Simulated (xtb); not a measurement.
# Geometry relaxation, with input and output: CH₅GaN (part 1 of 5)

CH₅GaN, multiplicity 2, SMILES [CH3][Ga][NH2], computed with GFN2-xTB (xtb 6.7.1).

The geometry comes from this level: GFN2-xTB.

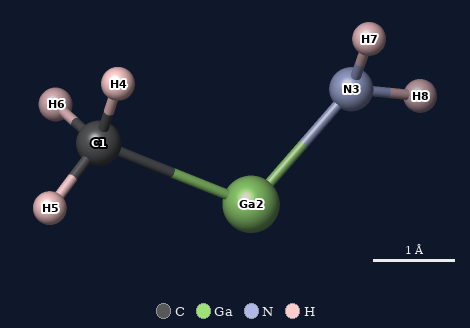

The starting structure (ball-and-stick view, seen at a tilt; atoms are numbered from 1 in the order of the input). Sticks mark near contacts.

## Input (coord)
```
$coord
      0.910054307097      0.768835073804     -2.596786051416  c
     -2.041792385874     -0.865513462340     -0.261481403864  ga
     -0.953877055927     -1.163296505058      3.157883532340  n
      1.729609630086      2.333244846075     -1.542696819099  h
      0.163385720735      1.435379272482     -4.392252636945  h
      2.338743949098     -0.674745610059     -2.919173328277  h
     -0.300863296302      0.393573259976      4.071414935506  h
     -1.845260868913     -2.227495772141      4.483053977233  h
$end
```

Run as:
```bash
xtb coord --gfn 2 --uhf 1 --opt vtight > coord.out 2> xtb.err
```

## The program's output
```
* xtb version 6.7.1
   ID    Z sym.   atoms
    1    6 c      1
    2   31 ga     2
    3    7 n      3
    4    1 h      4-8

           -------------------------------------------------
          |                Calculation Setup                |
           -------------------------------------------------

          program call               : xtb coord --gfn 2 --uhf 1 --opt vtight
          coordinate file            : coord
          omp threads                :                     1

           -------------------------------------------------
          |                 G F N 2 - x T B                 |
           -------------------------------------------------

      * Hamiltonian:
        H0-scaling (s, p, d)           1.850000    2.230000    2.230000
        zeta-weighting                 0.500000
      * Dispersion:
        s8                             2.700000
        a1                             0.520000
        a2                             5.000000
        s9                             5.000000
      * Repulsion:
        kExp                           1.500000    1.000000
        rExp                           1.000000
      * Coulomb:
        alpha                          2.000000
        third order                    shell-resolved
        anisotropic                    true
        a3                             3.000000
        a5                             4.000000
        cn-shift                       1.200000
        cn-exp                         4.000000
        max-rad                        5.000000

          ...................................................
          :                      SETUP                      :
          :.................................................:
          :  # basis functions                  23          :
          :  # atomic orbitals                  22          :
          :  # shells                           12          :
          :  # electrons                        17          :
          :  max. iterations                   250          :
          :  Hamiltonian                  GFN2-xTB          :
          :  restarted?                      false          :
          :  GBSA solvation                  false          :
          :  PC potential                    false          :
          :  electronic temp.          300.0000000     K    :
          :  accuracy                    1.0000000          :
          :  -> integral cutoff          0.2500000E+02      :
          :  -> integral neglect         0.1000000E-07      :
          :  -> SCF convergence          0.1000000E-05 Eh   :
          :  -> wf. convergence          0.1000000E-03 e    :
          :  Broyden damping             0.4000000          :
          :  net charge                          0          :
          :  unpaired electrons                  1          :
          ...................................................

 iter      E             dE          RMSdq      gap      omega  full diag
   1     -8.8047279 -0.880473E+01  0.117E+01    3.91       0.0  T
   2     -8.8391116 -0.343837E-01  0.463E+00    4.38       1.0  T
   3     -8.8268191  0.122925E-01  0.378E+00    4.44       1.0  T
   4     -8.8448856 -0.180665E-01  0.170E+00    4.31       1.0  T
   5     -8.8465584 -0.167280E-02  0.348E-01    4.39       1.0  T
   6     -8.8466757 -0.117332E-03  0.798E-02    4.39       1.0  T
   7     -8.8466789 -0.320148E-05  0.364E-02    4.40       1.0  T
   8     -8.8466788  0.164308E-06  0.268E-02    4.40       1.3  T
   9     -8.8466794 -0.596154E-06  0.556E-03    4.40       6.4  T
  10     -8.8466794 -0.301559E-07  0.114E-03    4.40      30.9  T
  11     -8.8466794 -0.927489E-10  0.585E-04    4.40      60.5  T
  12     -8.8466794 -0.803908E-10  0.390E-05    4.40     906.3  T

   *** convergence criteria satisfied after 12 iterations ***

         #    Occupation            Energy/Eh            Energy/eV
      -------------------------------------------------------------
         1        2.0000           -0.5682693             -15.4634
       ...           ...                  ...                  ...
         3        2.0000           -0.4971362             -13.5278
         4        2.0000           -0.4836764             -13.1615
         5        2.0000           -0.4609220             -12.5423
         6        2.0000           -0.4604486             -12.5294
         7        2.0000           -0.3996947             -10.8762
         8        2.0000           -0.3652440              -9.9388
         9        1.0000           -0.3104213              -8.4470 (HOMO)
        10                         -0.1487770              -4.0484 (LUMO)
        11                         -0.0731519              -1.9906
        12                         -0.0519152              -1.4127
        13                          0.0244808               0.6662
        14                          0.0673295               1.8321
       ...                                ...                  ...
        22                          0.8819054              23.9979
      -------------------------------------------------------------
                  HL-Gap            0.1616443 Eh            4.3986 eV
             Fermi-level           -0.2837159 Eh           -7.7203 eV

 SCC (total)                   0 d,  0 h,  0 min,  0.004 sec
 SCC setup                      ...        0 min,  0.000 sec (  2.049%)
 Dispersion                     ...        0 min,  0.000 sec (  1.457%)
 classical contributions        ...        0 min,  0.000 sec (  0.347%)
 integral evaluation            ...        0 min,  0.001 sec ( 14.456%)
 iterations                     ...        0 min,  0.002 sec ( 53.104%)
 molecular gradient             ...        0 min,  0.001 sec ( 24.872%)
 printout                       ...        0 min,  0.000 sec (  3.537%)

         :::::::::::::::::::::::::::::::::::::::::::::::::::::
         ::                     SUMMARY                     ::
         :::::::::::::::::::::::::::::::::::::::::::::::::::::
         :: total energy              -8.753664351746 Eh    ::
         :: gradient norm              0.000798492187 Eh/a0 ::
         :: HOMO-LUMO gap              4.398566455395 eV    ::
         ::.................................................::
         :: SCC energy                -8.846678949093 Eh    ::
         :: -> isotropic ES            0.022308914437 Eh    ::
         :: -> anisotropic ES          0.003068162709 Eh    ::
         :: -> anisotropic XC          0.004814666028 Eh    ::
         :: -> dispersion             -0.002886714547 Eh    ::
         :: repulsion energy           0.093014597347 Eh    ::
         :: add. restraining           0.000000000000 Eh    ::
         :: total charge              -0.000000000000 e     ::
         :::::::::::::::::::::::::::::::::::::::::::::::::::::

      -----------------------------------------------------------
     |                   =====================                   |
     |                        A N C O P T                        |
     |                   =====================                   |
     |               Approximate Normal Coordinate               |
     |                Rational Function Optimizer                |
      -----------------------------------------------------------
      -----------------------------------------------------------
     |                   =====================                   |
     |                        A N C O P T                        |
     |                   =====================                   |
     |               Approximate Normal Coordinate               |
     |                Rational Function Optimizer                |
      -----------------------------------------------------------

          ...................................................
          :                      SETUP                      :
          :.................................................:
          :   optimization level         verytight          :
          :   max. optcycles                   200          :
          :   ANC micro-cycles                  20          :
          :   degrees of freedom                18          :
          :.................................................:
          :   RF solver                   davidson          :
          :   write xtbopt.log                true          :
          :   linear?                        false          :
          :   energy convergence         0.1000000E-06 Eh   :
          :   grad. convergence          0.2000000E-03 Eh/α :
          :   maxmium RF displ.          1.0000000          :
          :   Hlow (freq-cutoff)         0.1000000E-01      :
          :   Hmax (freq-cutoff)         5.0000000          :
          :   S6 in model hess.         20.0000000          :
          ...................................................

generating ANC from exact Hessian ...
Using Lindh-Hessian (1995)
 Shifting diagonal of input Hessian by    8.8477256369334633E-003
 Lowest  eigenvalues of input Hessian
    0.000000    0.000000    0.000000    0.000000    0.000000    0.000000
    0.010000    0.010193    0.010350    0.021400    0.022740    0.041976
    0.056831    0.091026    0.128198    0.128349    0.184226    0.219449
 Highest eigenvalues
    0.420943    0.645121    1.080682    1.087228    1.204537    1.262841

........................................................................
.............................. CYCLE    1 ..............................
........................................................................

 iter      E             dE          RMSdq      gap      omega  full diag
   1     -8.8466794 -0.884668E+01  0.183E-05    4.40       0.0  T
   2     -8.8466794 -0.170530E-12  0.653E-06    4.40    5415.3  T
   3     -8.8466794  0.355271E-14  0.448E-06    4.40    7884.1  T
     SCC iter.                  ...        0 min,  0.001 sec
     gradient                   ...        0 min,  0.001 sec
 * total energy  :    -8.7536644 Eh     change       -0.2291500E-12 Eh
   gradient norm :     0.0007982 Eh/α   predicted     0.0000000E+00 (-100.00%)
   displ. norm   :     0.0135820 α      lambda       -0.1874477E-05
   maximum displ.:     0.0090789 α      in ANC's #2, #1, #3, ...

........................................................................
.............................. CYCLE    2 ..............................
........................................................................

 iter      E             dE          RMSdq      gap      omega  full diag
   1     -8.8465496 -0.884655E+01  0.139E-02    4.40       0.0  T
   2     -8.8465497 -0.373303E-07  0.135E-02    4.40       2.6  T
   3     -8.8465498 -0.117770E-06  0.775E-03    4.40       4.6  T
   4     -8.8465498 -0.127662E-08  0.973E-04    4.40      36.4  T
   5     -8.8465498 -0.106359E-08  0.743E-04    4.40      47.6  T
     SCC iter.                  ...        0 min,  0.001 sec
     gradient                   ...        0 min,  0.001 sec
 * total energy  :    -8.7536663 Eh     change       -0.1927074E-05 Eh
   gradient norm :     0.0001869 Eh/α   predicted    -0.9374023E-06 ( -51.36%)
   displ. norm   :     0.0215221 α      lambda       -0.1295494E-05
   maximum displ.:     0.0154617 α      in ANC's #2, #3, #1, ...

........................................................................
.............................. CYCLE    3 ..............................
........................................................................

 iter      E             dE          RMSdq      gap      omega  full diag
   1     -8.8464916 -0.884649E+01  0.250E-02    4.40       0.0  T
   2     -8.8464917 -0.417603E-08  0.147E-02    4.40       2.4  T
   3     -8.8464915  0.191772E-06  0.906E-03    4.40       3.9  T
   4     -8.8464917 -0.207636E-06  0.176E-03    4.40      20.1  T
   5     -8.8464917 -0.425767E-08  0.185E-04    4.40     191.0  T
   6     -8.8464917 -0.256382E-10  0.707E-05    4.40     500.2  T
     SCC iter.                  ...        0 min,  0.001 sec
     gradient                   ...        0 min,  0.001 sec
 * total energy  :    -8.7536679 Eh     change       -0.1619198E-05 Eh
   gradient norm :     0.0004528 Eh/α   predicted    -0.6463323E-06 ( -60.08%)
   displ. norm   :     0.0299949 α      lambda       -0.1499137E-05
   maximum displ.:     0.0211666 α      in ANC's #2, #1, #3, ...

........................................................................
.............................. CYCLE    4 ..............................
........................................................................

 iter      E             dE          RMSdq      gap      omega  full diag
   1     -8.8464784 -0.884648E+01  0.359E-02    4.40       0.0  T
   2     -8.8464784 -0.173222E-07  0.233E-02    4.40       1.5  T
   3     -8.8464782  0.171672E-06  0.670E-03    4.40       5.3  T
   4     -8.8464784 -0.177003E-06  0.190E-03    4.40      18.6  T
   5     -8.8464784 -0.819824E-08  0.512E-04    4.40      69.1  T
   6     -8.8464784 -0.111513E-09  0.109E-04    4.40     324.3  T
     SCC iter.                  ...        0 min,  0.001 sec
     gradient                   ...        0 min,  0.001 sec
 * total energy  :    -8.7536698 Eh     change       -0.1910605E-05 Eh
   gradient norm :     0.0004650 Eh/α   predicted    -0.7499994E-06 ( -60.75%)
   displ. norm   :     0.0338974 α      lambda       -0.1425631E-05
   maximum displ.:     0.0246104 α      in ANC's #2, #1, #3, ...

........................................................................
.............................. CYCLE    5 ..............................
........................................................................

 iter      E             dE          RMSdq      gap      omega  full diag
   1     -8.8465162 -0.884652E+01  0.430E-02    4.40       0.0  T
   2     -8.8465162 -0.366081E-07  0.289E-02    4.40       1.2  T
   3     -8.8465157  0.544002E-06  0.120E-02    4.40       3.0  T
   4     -8.8465162 -0.575863E-06  0.220E-03    4.40      16.1  T
   5     -8.8465162 -0.124579E-07  0.471E-04    4.40      75.1  T
   6     -8.8465162 -0.408384E-11  0.177E-04    4.40     200.0  T
     SCC iter.                  ...        0 min,  0.001 sec
     gradient                   ...        0 min,  0.001 sec
 * total energy  :    -8.7536716 Eh     change       -0.1766109E-05 Eh
   gradient norm :     0.0002915 Eh/α   predicted    -0.7126337E-06 ( -59.65%)
   displ. norm   :     0.0287565 α      lambda       -0.9940738E-06
   maximum displ.:     0.0220401 α      in ANC's #2, #1, #3, ...

........................................................................
.............................. CYCLE    6 ..............................
........................................................................
```

Time and hardware: a run of the xtb calculation behind this (8 atoms in its input) took 0.13 s of wall time on one thread of Intel Xeon at 2.7 GHz. The host was shared, so the time is rough.
